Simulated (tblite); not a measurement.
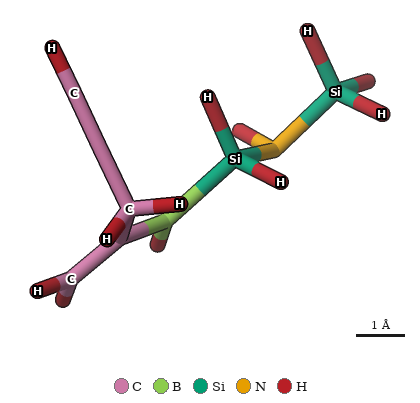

Figure 1. The structure as given in the input (stick view, seen at a tilt).

## Run report: C₅H₁₂BNSi₂, geometry relaxation (part 1 of 4)

- system: C₅H₁₂BNSi₂, SMILES C#CCC(=C)B[SiH2]N[SiH3]
- method: GFN2-xTB geometry optimisation, gas phase (tblite 0.8.0)

It belongs to a series of runs on one base structure; here: constitutional isomer.

## The program's output
```
step      E/eV     max force
  0    -662.19589    1.932
  1    -662.27643    3.728
  2    -662.36011    1.485
  3    -662.42194    0.647
  4    -662.46864    0.556
  5    -662.50815    0.568
  6    -662.53985    0.486
  7    -662.56913    0.479
  8    -662.59533    0.458
  9    -662.61690    0.347
 10    -662.63089    0.294
 11    -662.64461    0.289
 12    -662.65669    0.248
 13    -662.66640    0.256
 14    -662.67349    0.290
 15    -662.67973    0.180
 16    -662.68535    0.139
 17    -662.68973    0.141
 18    -662.69321    0.151
 19    -662.69646    0.150
 20    -662.69951    0.134
 21    -662.70191    0.140
 22    -662.70350    0.137
 23    -662.70494    0.103
 24    -662.70632    0.102
 25    -662.70752    0.067
 26    -662.70855    0.075
 27    -662.70960    0.082
 28    -662.71076    0.079
 29    -662.71189    0.073
 30    -662.71275    0.060
 31    -662.71341    0.058
 32    -662.71410    0.053
 33    -662.71490    0.064
 34    -662.71569    0.067
 35    -662.71635    0.065
 36    -662.71698    0.066
 37    -662.71772    0.075
 38    -662.71855    0.088
 39    -662.71932    0.066
 40    -662.71999    0.063
 41    -662.72070    0.079
 42    -662.72153    0.093
 43    -662.72233    0.079
 44    -662.72293    0.053
 45    -662.72341    0.052
 46    -662.72402    0.084
 47    -662.72492    0.111
 48    -662.72601    0.097
 49    -662.72695    0.072
 50    -662.72766    0.069
 51    -662.72834    0.075
 52    -662.72909    0.091
 53    -662.72974    0.063
 54    -662.73016    0.056
 55    -662.73045    0.051
 56    -662.73079    0.055
 57    -662.73122    0.063
 58    -662.73158    0.043
 59    -662.73179    0.028
 60    -662.73196    0.029
 61    -662.73217    0.034
 62    -662.73242    0.036
 63    -662.73265    0.034
 64    -662.73282    0.031
 65    -662.73295    0.025
 66    -662.73308    0.024
 67    -662.73321    0.023
 68    -662.73332    0.022
 69    -662.73342    0.029
 70    -662.73355    0.030
 71    -662.73373    0.030
 72    -662.73392    0.034
 73    -662.73409    0.028
 74    -662.73422    0.028
 75    -662.73433    0.024
 76    -662.73445    0.028
 77    -662.73459    0.031
 78    -662.73471    0.025
 79    -662.73480    0.018
 80    -662.73486    0.018
 81    -662.73491    0.021
 82    -662.73501    0.026
 83    -662.73515    0.027
 84    -662.73529    0.022
 85    -662.73537    0.019
 86    -662.73541    0.016
 87    -662.73545    0.017
 88    -662.73553    0.028
 89    -662.73565    0.034
 90    -662.73581    0.028
 91    -662.73595    0.024
 92    -662.73606    0.020
 93    -662.73614    0.021
 94    -662.73623    0.022
 95    -662.73632    0.025
 96    -662.73641    0.028
 97    -662.73650    0.021
 98    -662.73655    0.021
 99    -662.73660    0.021
100    -662.73666    0.020
101    -662.73676    0.023
102    -662.73687    0.023
103    -662.73697    0.021
104    -662.73702    0.022
105    -662.73706    0.078
106    -662.73714    0.026
107    -662.73726    0.054
108    -662.73751    0.089
109    -662.73762    0.044
110    -662.73774    0.026
111    -662.73791    0.081
112    -662.73820    0.121
113    -662.73851    0.111
114    -662.73875    0.057
115    -662.73891    0.069
116    -662.73913    0.088
117    -662.73952    0.087
118    -662.74000    0.085
119    -662.74046    0.081
120    -662.74087    0.060
121    -662.74126    0.061
122    -662.74156    0.037
123    -662.74170    0.049
124    -662.74176    0.024
125    -662.74183    0.042
126    -662.74192    0.017
127    -662.74197    0.012
128    -662.74202    0.017
129    -662.74205    0.013
130    -662.74208    0.012
131    -662.74210    0.011
132    -662.74212    0.009
```

## Trajectory as extended XYZ (Å, eV, eV/Å), 39 of the 133 frames kept, from step=0 to step=132
```
21
Properties=species:S:1:pos:R:3:forces:R:3 step=0 energy=-662.19589
C    -2.9520    1.4439   -1.1027   -0.4070   0.2950  -0.8460
C    -2.5110    1.0628   -0.0649    0.7620  -0.4920   1.5100
C    -1.9408    0.5821    1.2207   -0.8420   0.7590  -0.2150
C    -1.4968   -0.8411    1.0785    0.4800  -1.3450  -0.0870
C    -2.3180   -1.8488    1.4542    0.2080   0.6150  -0.1630
B    -0.0864   -1.2016    0.4688   -0.3050   0.1330   0.0040
Si    1.1404    0.1585   -0.2103   -0.1870  -0.8230   0.4490
N     2.6043   -0.6342   -0.8716   -0.5580   1.0310  -1.5360
Si    3.6700    0.6474   -1.5106   -0.0940  -0.3870   0.3760
H    -3.3633    1.7864   -2.0166    0.1440  -0.1270   0.3190
H    -1.1033    1.2356    1.5075   -0.1730  -0.1740  -0.1970
H    -2.7291    0.6838    2.0088    0.4000  -0.0950  -0.5400
H    -3.3093   -1.6380    1.8584    0.2640  -0.2460  -0.0780
H    -2.0170   -2.8886    1.3420   -0.2200   0.4090   0.0950
H     0.2432   -2.3236    0.3738   -0.2920  -0.0910   0.1750
H     1.5198    1.0534    0.9068    0.2320   0.0940  -0.2690
H     0.4629    0.9300   -1.2568    0.0480   0.3680  -0.1290
H     2.2843   -1.2091   -1.6970    0.6060   0.4850   1.3170
H     4.0731    1.5463   -0.4103   -0.1520  -0.2700  -0.1910
H     2.9611    1.4252   -2.5373    0.1010   0.0270   0.0160
H     4.8591    0.0465   -2.1032   -0.0150  -0.1650  -0.0090
21
Properties=species:S:1:pos:R:3:forces:R:3 step=3 energy=-662.42194
C    -2.9501    1.4395   -1.0931   -0.1980   0.1200  -0.3700
C    -2.5012    1.0614   -0.0521    0.1950  -0.1080   0.3460
C    -1.9557    0.5921    1.2129    0.2770  -0.3440  -0.1050
C    -1.4774   -0.8613    1.0732   -0.4050   0.0430   0.1230
C    -2.3184   -1.8417    1.4516    0.3360   0.4160  -0.1650
B    -0.0951   -1.2050    0.4676    0.0130  -0.2440  -0.0380
Si    1.1295    0.1301   -0.1955   -0.3100   0.1620  -0.0060
N     2.5807   -0.5743   -0.9145   -0.3560   0.5400   0.0100
Si    3.6701    0.6379   -1.5032    0.2430   0.3290  -0.3200
H    -3.3582    1.7818   -2.0060    0.1240  -0.1040   0.2580
H    -1.1115    1.2280    1.4985   -0.0340  -0.0250  -0.1070
H    -2.7191    0.6798    1.9914   -0.0700  -0.0730  -0.0710
H    -3.2987   -1.6473    1.8553   -0.0790  -0.0210   0.0410
H    -2.0278   -2.8708    1.3469   -0.0650  -0.1090   0.0450
H     0.2280   -2.3276    0.3826   -0.2460  -0.1820   0.1410
H     1.5317    1.0566    0.8926    0.1850  -0.0050  -0.2430
H     0.4674    0.9448   -1.2578    0.1140   0.1150   0.1860
H     2.3055   -1.2041   -1.6575    0.2020  -0.2100   0.2010
H     4.0659    1.5334   -0.4171   -0.0730  -0.1430   0.0250
H     2.9682    1.4260   -2.5351    0.1750   0.0380   0.0270
H     4.8575    0.0376   -2.1029   -0.0290  -0.1950   0.0190
21
Properties=species:S:1:pos:R:3:forces:R:3 step=7 energy=-662.56913
C    -2.9505    1.4290   -1.0768   -0.0220   0.0050  -0.0720
C    -2.4818    1.0560   -0.0428    0.0040  -0.0580  -0.1160
C    -1.9395    0.5714    1.2053    0.0440   0.0620   0.0500
C    -1.4775   -0.8627    1.0660   -0.0790  -0.0890   0.0420
C    -2.3167   -1.8290    1.4472   -0.1480  -0.2140   0.0850
B    -0.1091   -1.2407    0.4636    0.0760  -0.0300  -0.0460
Si    1.0688    0.1434   -0.1895    0.1870   0.0140  -0.1490
N     2.5201   -0.4503   -0.9586    0.1560  -0.0790   0.0550
Si    3.6988    0.6732   -1.5428   -0.1340  -0.0850   0.0620
H    -3.3465    1.7722   -1.9817   -0.0570   0.0460  -0.0970
H    -1.1102    1.2207    1.4776    0.1730   0.0380   0.0970
H    -2.7194    0.6594    1.9640   -0.0490  -0.0460   0.1150
H    -3.2977   -1.6526    1.8573   -0.1080   0.1220   0.0450
H    -2.0461   -2.8653    1.3578    0.0280  -0.1120  -0.0160
H     0.1713   -2.3761    0.4159   -0.0760  -0.0970   0.0450
H     1.5753    1.0619    0.8429    0.0460   0.0750   0.0590
H     0.4765    0.9901   -1.2292   -0.3040   0.3190  -0.0570
H     2.3613   -1.2295   -1.5776    0.0780  -0.1190   0.1330
H     4.0538    1.5059   -0.4078    0.0940   0.0610   0.0980
H     3.0033    1.4530   -2.5505    0.1050   0.3290  -0.3320
H     4.8569   -0.0130   -2.1024   -0.0160  -0.1440  -0.0010
21
Properties=species:S:1:pos:R:3:forces:R:3 step=10 energy=-662.63089
C    -2.9531    1.4227   -1.0760   -0.0230   0.0330  -0.1260
C    -2.4677    1.0432   -0.0513    0.0270  -0.0210   0.0490
C    -1.9278    0.5688    1.2092    0.0070  -0.1460  -0.1020
C    -1.4862   -0.8821    1.0670    0.0430   0.0840   0.0610
C    -2.3333   -1.8434    1.4552    0.0110   0.0120   0.0050
B    -0.1123   -1.2637    0.4568   -0.0150   0.0580  -0.0240
Si    1.0501    0.1640   -0.2081    0.0620  -0.0860  -0.0650
N     2.5049   -0.4048   -0.9828    0.0890  -0.0300   0.0760
Si    3.7022    0.6940   -1.5665   -0.0280   0.0630  -0.0310
H    -3.3490    1.7736   -1.9829    0.0000  -0.0270   0.0380
H    -1.0865    1.2185    1.4791   -0.1140  -0.1740   0.0620
H    -2.7221    0.6412    1.9608    0.1140   0.0800   0.0360
H    -3.3132   -1.6392    1.8653    0.0190  -0.0300   0.0020
H    -2.0544   -2.8811    1.3625   -0.1270   0.0110   0.0310
H     0.1274   -2.4200    0.4417    0.0650   0.2060  -0.0490
H     1.6066    1.0737    0.8196   -0.0970  -0.0210   0.0290
H     0.4388    1.0608   -1.2137   -0.1820   0.0900   0.0860
H     2.4097   -1.2576   -1.5028    0.0400  -0.1700   0.0060
H     4.0606    1.4972   -0.3908    0.0510  -0.0400  -0.1940
H     3.0464    1.5146   -2.6038    0.2900   0.0350   0.0290
H     4.8497   -0.0634   -2.1005   -0.2340   0.0730   0.0800
21
Properties=species:S:1:pos:R:3:forces:R:3 step=14 energy=-662.67349
C    -2.9500    1.4192   -1.0838    0.0510  -0.0440   0.0790
C    -2.4628    1.0351   -0.0597   -0.0290   0.0010  -0.0100
C    -1.9281    0.5527    1.2010   -0.0350   0.0620   0.0630
C    -1.4850   -0.8903    1.0755   -0.0470  -0.0490  -0.0770
C    -2.3390   -1.8475    1.4615    0.0220   0.0250  -0.0050
B    -0.1154   -1.2540    0.4485   -0.0020   0.0480  -0.0160
Si    1.0499    0.1674   -0.2307   -0.1000   0.0720   0.0280
N     2.5172   -0.4085   -0.9807   -0.1820  -0.1480  -0.1450
Si    3.6915    0.7085   -1.5799   -0.0270  -0.0950   0.0350
H    -3.3544    1.7725   -1.9849    0.0030  -0.0120   0.0020
H    -1.0891    1.1863    1.4925    0.0840   0.0140  -0.0430
H    -2.7036    0.6474    1.9670   -0.0760   0.0000  -0.0130
H    -3.3178   -1.6361    1.8696    0.0130   0.0070   0.0010
H    -2.0818   -2.8897    1.3707   -0.0320  -0.0190   0.0250
H     0.1268   -2.4031    0.4407    0.1210   0.0370  -0.0650
H     1.5965    1.0719    0.8154   -0.0950  -0.0680  -0.0320
H     0.3841    1.1064   -1.1849    0.0560  -0.1190   0.1280
H     2.4424   -1.2958   -1.4641    0.0840   0.2340   0.1490
H     4.0791    1.4942   -0.4161    0.0520   0.0950  -0.0060
H     3.1235    1.5579   -2.6311    0.0710   0.0460  -0.0260
H     4.8070   -0.0776   -2.0886    0.0690  -0.0890  -0.0720
21
Properties=species:S:1:pos:R:3:forces:R:3 step=17 energy=-662.68973
C    -2.9448    1.4124   -1.0805   -0.0330   0.0220  -0.0760
C    -2.4591    1.0299   -0.0570   -0.0050   0.0040   0.0500
C    -1.9284    0.5486    1.2025    0.0420  -0.0040   0.0210
C    -1.4888   -0.8958    1.0677   -0.0610   0.0320   0.0120
C    -2.3411   -1.8478    1.4634   -0.0610  -0.0660   0.0020
B    -0.1200   -1.2511    0.4417   -0.0220  -0.0620  -0.0070
Si    1.0284    0.1739   -0.2343    0.0600  -0.0810   0.0390
N     2.4899   -0.3876   -1.0002   -0.0210   0.0990  -0.0610
Si    3.6891    0.7068   -1.5871    0.0700  -0.0060   0.0050
H    -3.3531    1.7676   -1.9791    0.0090  -0.0160  -0.0060
H    -1.0806    1.1720    1.4888    0.0540   0.0480  -0.0020
H    -2.7060    0.6473    1.9637   -0.0640  -0.0050   0.0410
H    -3.3174   -1.6348    1.8722   -0.0440   0.0620   0.0380
H    -2.1015   -2.8935    1.3796    0.0500  -0.0550  -0.0150
H     0.1343   -2.3970    0.4365    0.1110   0.0150  -0.0620
H     1.5869    1.0642    0.8031   -0.0410   0.0390   0.1290
H     0.3677    1.1204   -1.1533   -0.0700   0.0460  -0.0910
H     2.4746   -1.2998   -1.4216   -0.0370  -0.0370   0.0130
H     4.0915    1.4998   -0.4288    0.0360   0.0450  -0.0290
H     3.1739    1.5854   -2.6466    0.0330  -0.0290   0.0230
H     4.7955   -0.1038   -2.0924   -0.0040  -0.0490  -0.0240
21
Properties=species:S:1:pos:R:3:forces:R:3 step=21 energy=-662.70191
C    -2.9413    1.4067   -1.0815    0.0090  -0.0170   0.0530
C    -2.4618    1.0306   -0.0513   -0.0100   0.0230  -0.0220
C    -1.9278    0.5475    1.2088   -0.0390  -0.0260  -0.0310
C    -1.5021   -0.9029    1.0650    0.0470  -0.0490   0.0230
C    -2.3536   -1.8562    1.4647    0.0020   0.0460   0.0070
B    -0.1299   -1.2542    0.4349    0.0290   0.0200  -0.0120
Si    1.0185    0.1749   -0.2310   -0.0200   0.1350  -0.0320
N     2.4672   -0.3633   -1.0328    0.0110   0.0840   0.0140
Si    3.7019    0.7048   -1.5921    0.0350   0.0170  -0.0180
H    -3.3515    1.7605   -1.9794    0.0090  -0.0140  -0.0120
H    -1.0684    1.1661    1.4862   -0.0970  -0.0390   0.0120
H    -2.7136    0.6485    1.9676    0.0950   0.0040  -0.0100
H    -3.3241   -1.6239    1.8821    0.0000  -0.0500   0.0130
H    -2.1098   -2.9042    1.3835   -0.0290   0.0600  -0.0120
H     0.1704   -2.3876    0.4158   -0.0260  -0.0450  -0.0060
H     1.5627    1.0626    0.8246   -0.0360  -0.0130   0.0580
H     0.3419    1.1315   -1.1415    0.0180  -0.0340  -0.0070
H     2.4906   -1.3042   -1.3836   -0.0390  -0.0330  -0.0030
H     4.1130    1.5164   -0.4485    0.0450  -0.0110   0.0030
H     3.2243    1.5984   -2.6524   -0.0180  -0.0120  -0.0300
H     4.7846   -0.1353   -2.1009    0.0140  -0.0460   0.0100
21
Properties=species:S:1:pos:R:3:forces:R:3 step=24 energy=-662.70632
C    -2.9420    1.4052   -1.0802   -0.0260   0.0110  -0.0340
C    -2.4630    1.0327   -0.0494    0.0010  -0.0400   0.0020
C    -1.9298    0.5428    1.2064    0.0260  -0.0120   0.0060
C    -1.5006   -0.9074    1.0672    0.0140   0.0360  -0.0400
C    -2.3575   -1.8549    1.4661    0.0300  -0.0030   0.0130
B    -0.1283   -1.2547    0.4316    0.0510   0.0110  -0.0130
Si    1.0158    0.1875   -0.2320    0.0210  -0.0350   0.0160
N     2.4633   -0.3510   -1.0424   -0.0370   0.0060   0.0310
Si    3.7113    0.7065   -1.5959   -0.0270  -0.0420   0.0030
H    -3.3494    1.7565   -1.9805    0.0070  -0.0050  -0.0050
H    -1.0761    1.1618    1.4873    0.0280   0.0170   0.0130
H    -2.7060    0.6486    1.9692   -0.0280  -0.0250   0.0400
H    -3.3268   -1.6260    1.8869    0.0010  -0.0170   0.0010
H    -2.1139   -2.9008    1.3823   -0.0220  -0.0200  -0.0040
H     0.1771   -2.3899    0.4089   -0.0470   0.0310  -0.0040
H     1.5518    1.0623    0.8406   -0.0330  -0.0070   0.0150
H     0.3366    1.1321   -1.1440   -0.0030   0.0370  -0.0350
H     2.4871   -1.3022   -1.3730   -0.0190   0.0960   0.0300
H     4.1246    1.5191   -0.4535    0.0520  -0.0150   0.0010
H     3.2335    1.5977   -2.6561   -0.0100   0.0090  -0.0490
H     4.7835   -0.1489   -2.1015    0.0220  -0.0320   0.0110
21
Properties=species:S:1:pos:R:3:forces:R:3 step=28 energy=-662.71076
C    -2.9441    1.4006   -1.0792    0.0160  -0.0210   0.0290
C    -2.4649    1.0254   -0.0486   -0.0120  -0.0010  -0.0050
C    -1.9285    0.5372    1.2079   -0.0170   0.0310   0.0110
C    -1.4997   -0.9116    1.0610   -0.0160  -0.0130   0.0360
C    -2.3573   -1.8557    1.4696    0.0050  -0.0260  -0.0270
B    -0.1245   -1.2532    0.4239   -0.0760   0.0180   0.0080
Si    1.0052    0.2016   -0.2307   -0.0380   0.0480  -0.0120
N     2.4446   -0.3203   -1.0578    0.0400   0.0230   0.0290
Si    3.7209    0.7044   -1.6062    0.0140   0.0310  -0.0160
H    -3.3455    1.7489   -1.9833   -0.0030  -0.0040  -0.0010
H    -1.0744    1.1568    1.4896    0.0040   0.0090  -0.0090
H    -2.7026    0.6402    1.9766    0.0100  -0.0280  -0.0260
H    -3.3271   -1.6289    1.8943    0.0580   0.0270  -0.0110
H    -2.1284   -2.9048    1.3823    0.0320  -0.0170  -0.0140
H     0.1785   -2.3870    0.3969   -0.0160  -0.0060  -0.0080
H     1.5269    1.0602    0.8625   -0.0190   0.0190  -0.0020
H     0.3231    1.1484   -1.1439    0.0300   0.0060   0.0280
H     2.4895   -1.2846   -1.3356   -0.0110  -0.0200  -0.0120
H     4.1564    1.5180   -0.4676    0.0290  -0.0480  -0.0440
H     3.2637    1.6042   -2.6745    0.0150  -0.0530   0.0130
H     4.7795   -0.1829   -2.0994   -0.0440   0.0250   0.0320
```

The GFN2-xTB geometry optimisation behind this (21 atoms in its input) took 2 s (wall time) on one thread of Intel Xeon at 2.7 GHz, with a peak memory of 0.18 GiB. The host was shared with other jobs, which can slow a run.
